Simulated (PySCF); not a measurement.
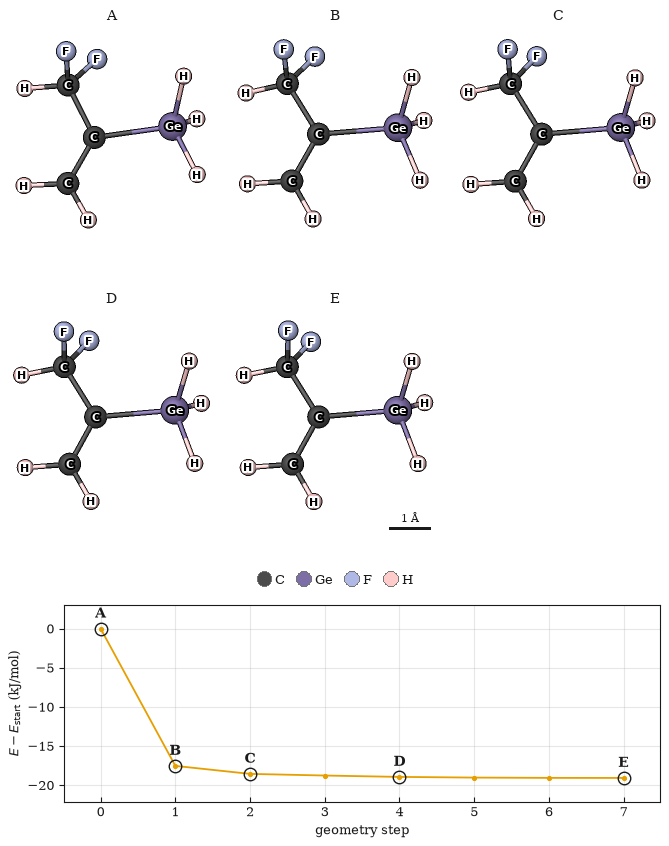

Frames of a relaxation of C$_{3}$H$_{6}$F$_{2}$Ge, marked on the history of the run. A ball-and-stick model, seen at a tilt.

The start comes from GFN2-xTB. Its atoms were then displaced at random by about 0.01 Å.

All numbers below come from PBE0-D3(BJ)/def2-SVP geometry optimisation, gas phase (PySCF 2.14.0, density-fitted response routines). 

What happens along the run?

Answer. After 7 geometry steps the energy has fallen by 19.1 kJ/mol. An F atom moves most after the best rigid fit: 0.26 Å. Largest moves by element: F 0.26 Å, H 0.18 Å, C 0.10 Å, Ge 0.08 Å. Some distances before and after: Ge–H 1.484 → 1.539 Å, C–H 1.059 → 1.094 Å, Ge–H 1.511 → 1.536 Å, C–H 1.125 → 1.105 Å. Among the angles between lasting bonds that change: Ge–C–C 109.1° → 117.7°, C–C–C 124.5° → 120.0°, C–C–Ge 126.4° → 122.4°. The run took 67 s on 1 thread of Arm Neoverse V1 (shared host). From step 0 to 1: F and H atoms move most (0.15 Å), energy −17.5 kJ/mol. From step 1 to 2: an H atom moves most (0.03 Å), energy −1.02 kJ/mol. From step 2 to 4: an F atom moves most (0.07 Å), energy −0.39 kJ/mol. From step 4 to 7: an F atom moves most (0.05 Å), energy −0.13 kJ/mol.

```json
{"step": "0", "E − E(0), kJ/mol": "0.00"}
{"step": "1", "E − E(0), kJ/mol": "-17.54"}
{"step": "2", "E − E(0), kJ/mol": "-18.56"}
{"step": "3", "E − E(0), kJ/mol": "-18.77"}
{"step": "4", "E − E(0), kJ/mol": "-18.94"}
{"step": "5", "E − E(0), kJ/mol": "-19.03"}
{"step": "6", "E − E(0), kJ/mol": "-19.07"}
{"step": "7", "E − E(0), kJ/mol": "-19.07"}
```
